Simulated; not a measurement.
# Ionisation energy of three layers of 1T-ZrSSe

Three layers of 1T-ZrSSe between vacuum on both sides (PBE-D3(BJ), 12 × 12 k-points in the plane). The curve is the electrostatic potential energy of an electron, averaged over planes parallel to the surface; zero is the valence edge.

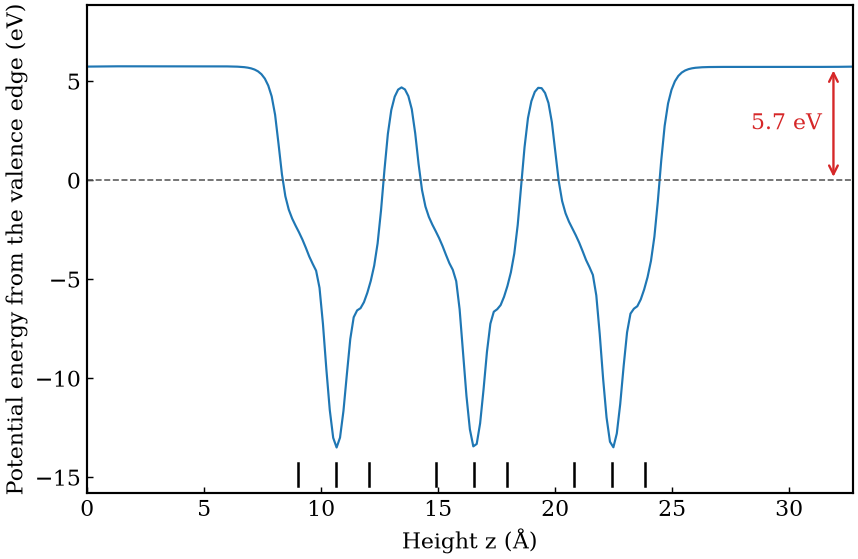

Away from the layers the potential is flat, and its height above the valence edge is the ionisation energy: 5.7 eV on the upper face and 5.8 eV on the lower one. The ticks at the foot mark the nine atomic layers, 14.9 Å from the first to the last. Near the atoms the curve depends on how their cores are smoothed; only its flat parts count here. PBE puts the valence edge too high as a rule, so measured ionisation energies tend to be larger. Whether such a sheet can be made isn't tested here.

Values given without a source come from calculations.

Run time: 53 s on 4 threads of Intel Xeon at 2.50GHz (Skylake/Cascade Lake), shared host (SCF, bands and DOS, PBE-D3(BJ), ZrSeS, 9 atoms, k-mesh 12×12×1, cutoff 420 eV).
